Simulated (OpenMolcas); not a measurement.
# Excited-state calculation, with input and output: BF (part 1 of 3)

System: BF (13768-60-0).
Method: CASSCF/ANO-RCC-VDZP, DKH2 (OpenMolcas 26.06).

The geometry comes from this level: PBE0-D4/def2-TZVP.

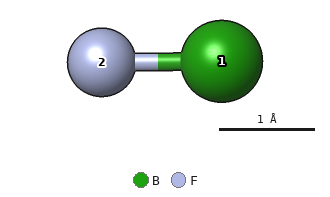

The structure (ball-and-stick view, seen at a tilt; atoms are numbered from 1 in the order of the input). Bond lengths as drawn: B–F 1.26 Å.

### Input
```
* BF CASSCF
>>> EXPORT MOLCAS_PRINT=2

&GATEWAY
 Coord=input.xyz
 Basis=ANO-RCC-VDZP
 Group=NoSym

&SEWARD

&RASSCF
 FileOrb=$CurrDir/step2.RasOrb
 Spin=1
 Nactel=10 0 0
 Inactive=2
 Ras2=8
 CIRoot=5 5 1
 OrbListing=NoCore

&RASSI
 NrOfJobIphs=1 all
```

### File input.xyz
```
2

B      0.000000     0.000000    -0.009350
F      0.000000     0.000000     1.253740
```

Run on 1 thread of Intel Xeon @ 2.50GHz (Skylake/Cascade Lake), 176 GiB of memory available, shared host.

Launched with:
```bash
export MOLCAS_MEM=1860
pymolcas step10.inp > step10.log
```

### Log
```
--- Start Module: gateway ---

                                              &GATEWAY

                       available to each process: 1.9 GB of memory, 1 thread

++    Symmetry information:
      ---------------------

                    Character Table for C1

                             E
                    a        1  x, y, xy, Rz, z, xz, Ry, yz, Rx, I
--

++    Basis set information:
      ----------------------

      Basis set label: B.ANO-RCC...3S2P1D.

      Electronic valence basis set:
      ------------------
      Associated Effective Charge   5.000000 au
      Associated Actual Charge      5.000000 au
      Nuclear Model: Point charge

      Shell  nPrim  nBasis  Cartesian Spherical Contaminant
         s      14       3        X
         p       9       2        X
         d       5       1                 X

      Basis set label: F.ANO-RCC...3S2P1D.

      Electronic valence basis set:
      ------------------
      Associated Effective Charge   9.000000 au
      Associated Actual Charge      9.000000 au
      Nuclear Model: Point charge

      Shell  nPrim  nBasis  Cartesian Spherical Contaminant
         s      14       3        X
         p       9       2        X
         d       4       1                 X
--

++    Molecular structure info:
      -------------------------

                    ************************************************
                    **** Cartesian Coordinates / bohr, angstrom ****
                    ************************************************

     Center  Label                x              y              z                     x              y              z
        1      B1               0.000000       0.000000      -0.017669              0.000000       0.000000      -0.009350
        2      F2               0.000000       0.000000       2.369225              0.000000       0.000000       1.253740
--

            Nuclear Potential Energy             18.85295147 au

--- Stop Module: gateway /rc=_RC_ALL_IS_WELL_ ---

--- Start Module: seward ---

                                              &SEWARD

                       available to each process: 1.9 GB of memory, 1 thread

               SEWARD will generate:
                  Multipole Moment integrals up to order  2
                  Kinetic Energy integrals
                  Nuclear Attraction integrals (point charge)
                  One-Electron Hamiltonian integrals
                  Velocity integrals
                  Relativistic Douglas-Kroll-Hess integrals:
                    - Parametrization         : EXP
                    - DKH order of Hamiltonian: 2
                    - DKH order of Properties : 0
                         - multipole moment operators
                         - electric potential operators
                         - contact operators
                  Orbital angular momentum around (  0.0000   0.0000   1.4935 )
                  Velocity quadrupole around (  0.0000   0.0000   1.4935 )
                  Atomic mean-field integrals
                  Two-Electron Repulsion integrals

                   Integrals are discarded if absolute value <: 1.00E-14
                   Integral cutoff threshold is set to       <: 1.00E-16

            Nuclear Potential Energy             18.85295147 au

      Basis set specifications :
      Symmetry species         a
      Basis functions           28

--- Stop Module: seward /rc=_RC_ALL_IS_WELL_ ---
--- Module seward spent 1 second ---

--- Start Module: rasscf ---

                                              &RASSCF

                       available to each process: 1.9 GB of memory, 1 thread

      Header of the ONEINT file:
      --------------------------

      OrdInt status: non-squared

      Cartesian coordinates in angstrom:
      -----------------------------------------------------
      No.  Label        X            Y            Z
      -----------------------------------------------------
       1   B1         0.00000000   0.00000000  -0.00935000
       2   F2         0.00000000   0.00000000   1.25374000
      -----------------------------------------------------
      Nuclear repulsion energy =   18.85295147

++    Wave function specifications:
      -----------------------------

      Number of closed shell electrons           4
      Number of electrons in active shells      10
      Max number of holes in RAS1 space          0
      Max nr of electrons in RAS3 space          0
      Number of inactive orbitals                2
      Number of active orbitals                  8
      Number of secondary orbitals              18
      Spin quantum number                      0.0
      State symmetry                             1
--

++    Orbital specifications:
      -----------------------

      Symmetry species                           1
                                                 a
      Frozen orbitals                            0
      Inactive orbitals                          2
      Active orbitals                            8
      RAS1 orbitals                              0
      RAS2 orbitals                              8
      RAS3 orbitals                              0
      Secondary orbitals                        18
      Deleted orbitals                           0
      Number of basis functions                 28
--

++    CI expansion specifications:
      ----------------------------

      Number of CSFs                          1176
      Number of spin combinations             1596
      Number of determinants                  3136
      Number of root(s) required                 5
      Root chosen for geometry opt.              5
      CI roots used                              1     2     3     4     5
      weights                                0.200 0.200 0.200 0.200 0.200
      highest root included in the CI            5
      max. size of the explicit Hamiltonian    200
--

++    Optimization specifications:
      ----------------------------

      RASSCF algorithm: Conventional
      Maximum number of macro iterations       200
      Maximum number of SX iterations          100
      Threshold for RASSCF energy            1.000E-08
      Threshold for max MO rotation          1.000E-01
      Threshold for max BLB element          1.000E-04
      Level shift parameter                  5.000E-01
      Make Quasi-Newton update
--

      The MO-coefficients are taken from the file:
      step2.RasOrb
      Title: RASSCF average (pseudo-natural) orbitals

      Total molecular charge    0.00

      ************************************************************************************************************************
      *                                            Wave function control section                                             *
      ************************************************************************************************************************

                                         RASSCF iterations: Energy and convergence statistics
                                         ----------------------------------------------------

          iter iter root      energy       change     param      element    value   shift minimum  type update hh:mm:ss
 Nr of preliminary CI iterations:   5
        1   1    5    0  -124.03145294    0.00E+00  -2.88E-04    1  10 1 -5.02E-05   0.06   0.00    SX    NO    0:00:00
        2   1    4    0  -124.03145295   -1.08E-08* -4.95E-05    3  23 1 -1.14E-05   0.06   0.00    SX    NO    0:00:00
        3   1    4    0  -124.03145295   -5.74E-10  -1.17E-05    4  23 1  3.11E-06   0.06   0.00    SX    NO    0:00:00
        4   6    5    0  -124.03145392   -9.65E-07* -2.77E-04    1  10 1  4.43E-05   0.06   0.00    SX    NO    0:00:00
        5   3    4    0  -124.03145392   -7.44E-09  -8.99E-05    4  11 1 -6.62E-06   0.06   1.39    QN   YES    0:00:00
      Convergence after  5 iterations
        6   1    4    0  -124.03145392   -7.87E-10  -8.99E-05    7  22 1  4.33E-06   0.06   1.39    QN   YES    0:00:00

      ************************************************************************************************************************
                                                      Wave function printout:
                       occupation of active orbitals, and spin coupling of open shells (u,d: Spin up or down)
      ************************************************************************************************************************

      Note: transformation to natural orbitals
      has been made, which may change the order of the CSFs.

      printout of CI-coefficients larger than  0.05 for root  1
      energy=    -124.306077
      conf/sym  11111111     Coeff  Weight
             1  22222000   0.96776 0.93655
             3  22220200  -0.12889 0.01661
             6  22220020  -0.12889 0.01661
           245  20222002  -0.05149 0.00265
           291  22uu2dd0  -0.05179 0.00268

      printout of CI-coefficients larger than  0.05 for root  2
      energy=    -124.041024
      conf/sym  11111111     Coeff  Weight
             2  2222ud00   0.72989 0.53274
             4  2222u0d0  -0.64706 0.41868
             8  22220u0d  -0.06887 0.00474
             9  222200ud   0.06106 0.00373

      printout of CI-coefficients larger than  0.05 for root  3
      energy=    -124.041024
      conf/sym  11111111     Coeff  Weight
             2  2222ud00  -0.64706 0.41868
             4  2222u0d0  -0.72989 0.53274
             8  22220u0d   0.06106 0.00373
             9  222200ud   0.06887 0.00474

      printout of CI-coefficients larger than  0.05 for root  4
      energy=    -123.884572
      conf/sym  11111111     Coeff  Weight
             3  22220200  -0.20370 0.04149
             5  22220ud0   0.55886 0.31232
             6  22220020   0.20370 0.04149
            11  222u2d00   0.46330 0.21465
            13  222u20d0   0.21384 0.04573
            18  222u0d20   0.09872 0.00975
            21  222uud0d  -0.05172 0.00268
            31  22u22d00   0.21384 0.04573
            33  22u220d0  -0.46330 0.21465
            36  22u202d0   0.09872 0.00975
            45  22u2u0dd   0.05172 0.00268
            92  22202ud0  -0.07788 0.00607
           111  22ud2200   0.07372 0.00543
           114  22ud2020   0.07372 0.00543
           116  22ud0220  -0.05326 0.00284
           172  22022ud0  -0.07788 0.00607

      printout of CI-coefficients larger than  0.05 for root  5
      energy=    -123.884572
      conf/sym  11111111     Coeff  Weight
             3  22220200   0.39517 0.15616
             5  22220ud0   0.28808 0.08299
             6  22220020  -0.39517 0.15616
            11  222u2d00   0.21384 0.04573
            13  222u20d0  -0.46330 0.21465
            16  222u02d0   0.09872 0.00975
            25  222uu0dd   0.05172 0.00268
            31  22u22d00  -0.46330 0.21465
            33  22u220d0  -0.21384 0.04573
            38  22u20d20  -0.09872 0.00975
            41  22u2ud0d   0.05172 0.00268
            94  22202020   0.10720 0.01149
           171  22022200  -0.10720 0.01149

      Natural orbitals and occupation numbers for root  1
      sym 1:   1.999661   1.982370   1.985290   1.985290   1.919970   0.053461   0.053461   0.020497

      Natural orbitals and occupation numbers for root  2
      sym 1:   1.999035   1.971090   1.988086   1.981125   1.003138   1.010326   0.023965   0.023234

      Natural orbitals and occupation numbers for root  3
      sym 1:   1.999035   1.971090   1.981125   1.988086   1.003138   0.023965   1.010326   0.023234

      Natural orbitals and occupation numbers for root  4
      sym 1:   1.998893   1.980879   1.684345   1.684345   1.131971   0.752227   0.752227   0.015113

      Natural orbitals and occupation numbers for root  5
      sym 1:   1.998893   1.980879   1.684345   1.684345   1.131972   0.752226   0.752226   0.015113

      ************************************************************************************************************************
      *                                                    Final results                                                     *
      ************************************************************************************************************************

++    Final optimization conditions:
      ------------------------------

      Average CI energy                            -124.03145392
      RASSCF energy for state  5                   -123.88457225
      Super-CI energy                                -0.00000000
      RASSCF energy change                            0.00000000
      Max change in MO coefficients               9.035E-05
      Max non-diagonal density matrix element    -8.992E-05
      Maximum BLB matrix element                  4.329E-06
      (orbital pair   7,  22 in symmetry   1)
      Norm of electronic gradient            1.206E-01
--

      Final state energy(ies):
      ------------------------

::    RASSCF root number  1 Total energy:   -124.30607661
::    RASSCF root number  2 Total energy:   -124.04102425
::    RASSCF root number  3 Total energy:   -124.04102425
::    RASSCF root number  4 Total energy:   -123.88457225
::    RASSCF root number  5 Total energy:   -123.88457225

++    Molecular orbitals:
      -------------------

      Pseudonatural active orbitals and approximate occupation numbers

      Molecular orbitals for symmetry species 1: a

      Orbital                 1         2         3         4         5         6         7         8         9        10
      Energy           -26.4433   -7.6723   -1.6812   -0.9681   -0.7518   -0.7518   -0.2736    0.0513    0.0513    0.7640
      Occ. No.           2.0000    2.0000    1.9990    1.9738    1.8640    1.8640    1.2353    0.5191    0.5191    0.0257

     1 B1     1s         0.0017    0.9979   -0.0713    0.0619    0.0000   -0.0000    0.0145   -0.0000   -0.0000    0.0038
     2 B1     2s         0.0005    0.0161   -0.0195   -0.3232    0.0000    0.0000    0.9152   -0.0000    0.0000    0.3843
     3 B1     3s         0.0001   -0.0015   -0.0089    0.0410    0.0000    0.0000    0.0999   -0.0000   -0.0000   -0.2160
     4 B1     2px       -0.0000    0.0000    0.0000    0.0000    0.0968    0.1540    0.0000   -0.5187   -0.9112    0.0000
     5 B1     3px       -0.0000    0.0000    0.0000    0.0000   -0.0220   -0.0349    0.0000   -0.0526   -0.0924    0.0000
     6 B1     2py       -0.0000   -0.0000   -0.0000   -0.0000    0.1540   -0.0968   -0.0000   -0.9112    0.5187   -0.0000
     7 B1     3py       -0.0000   -0.0000   -0.0000   -0.0000   -0.0349    0.0220    0.0000   -0.0924    0.0526   -0.0000
     8 B1     2pz       -0.0007    0.0026    0.0295   -0.1778    0.0000   -0.0000   -0.4051   -0.0000   -0.0000    0.9847
     9 B1     3pz        0.0002   -0.0015   -0.0173    0.0809    0.0000    0.0000    0.0450   -0.0000   -0.0000   -0.2102
    10 B1     3d2-      -0.0000    0.0000   -0.0000   -0.0000    0.0000   -0.0000    0.0000    0.0000   -0.0000    0.0000
    11 B1     3d1-      -0.0000    0.0000   -0.0000   -0.0000   -0.0308    0.0193    0.0000    0.0165   -0.0094    0.0000
    12 B1     3d0        0.0005   -0.0015   -0.0142    0.0477   -0.0000    0.0000    0.0403    0.0000   -0.0000   -0.0410
    13 B1     3d1+      -0.0000   -0.0000    0.0000    0.0000   -0.0193   -0.0308   -0.0000    0.0094    0.0165   -0.0000
    14 B1     3d2+       0.0000   -0.0000    0.0000    0.0000    0.0000   -0.0000   -0.0000    0.0000   -0.0000   -0.0000
    15 F2     1s         0.9998   -0.0007    0.0209    0.0279   -0.0000    0.0000   -0.0079    0.0000    0.0000   -0.0772
    16 F2     2s        -0.0222    0.0466    0.9731    0.0385   -0.0000    0.0000   -0.1226    0.0000    0.0000   -0.6106
    17 F2     3s        -0.0004   -0.0009   -0.0002    0.0525   -0.0000    0.0000   -0.0004    0.0000   -0.0000    0.0030
    18 F2     2px       -0.0000    0.0000   -0.0000   -0.0000    0.4917    0.7824   -0.0000    0.2335    0.4101    0.0000
    19 F2     3px       -0.0000   -0.0000    0.0000    0.0000   -0.0139   -0.0221   -0.0000    0.0217    0.0381   -0.0000
    20 F2     2py        0.0000   -0.0000    0.0000    0.0000    0.7824   -0.4917    0.0000    0.4101   -0.2335    0.0000
    21 F2     3py       -0.0000    0.0000   -0.0000   -0.0000   -0.0221    0.0139   -0.0000    0.0381   -0.0217    0.0000
    22 F2     2pz       -0.0047    0.0099    0.1769    0.7941   -0.0000    0.0000    0.2919   -0.0000    0.0000    0.5621
    23 F2     3pz        0.0004    0.0007   -0.0018   -0.0615    0.0000    0.0000   -0.0175   -0.0000   -0.0000   -0.4000
    24 F2     3d2-       0.0000    0.0000   -0.0000   -0.0000   -0.0000    0.0000   -0.0000   -0.0000    0.0000   -0.0000
    25 F2     3d1-      -0.0000    0.0000   -0.0000   -0.0000   -0.0188    0.0118    0.0000    0.0123   -0.0070    0.0000
    26 F2     3d0       -0.0000    0.0007    0.0051   -0.0282    0.0000   -0.0000   -0.0065   -0.0000    0.0000    0.0029
    27 F2     3d1+      -0.0000   -0.0000    0.0000    0.0000   -0.0118   -0.0188   -0.0000    0.0070    0.0123   -0.0000
    28 F2     3d2+      -0.0000    0.0000    0.0000    0.0000    0.0000    0.0000    0.0000   -0.0000    0.0000    0.0000
--

      Von Neumann Entropy (Root   1) =  0.43769

      Mulliken population analysis for root number:  1
      -----------------------------------------------

++    Molecular charges:
      ------------------

      Mulliken charges per centre and basis function type
      ---------------------------------------------------

                B1      F2
      1s       2.0009  2.0001
      2s       1.6883  1.8959
      2px      0.2062  1.8089
      2pz      0.5876  1.6128
      2py      0.2062  1.8089
      3s       0.0473 -0.0117
      3px     -0.0045 -0.0040
      3pz      0.0629  0.0054
      3py     -0.0045 -0.0040
      3d2+     0.0000  0.0000
      3d1+     0.0287  0.0035
      3d0      0.0276  0.0053
      3d1-     0.0287  0.0035
      3d2-     0.0000  0.0000
      Total    4.8755  9.1245

      N-E      0.1245 -0.1245

      Total electronic charge=   14.000000

      Total            charge=   -0.000000
--

      Expectation values of various properties for root number:  1
      -----------------------------------------------------------

++    Molecular properties:
      ---------------------
```

The OpenMolcas run behind this (2 atoms in its input) took 6.9 s of wall time on one thread of Intel Xeon Platinum 8259CL (Skylake/Cascade Lake). The machine was shared, so the time is rough.
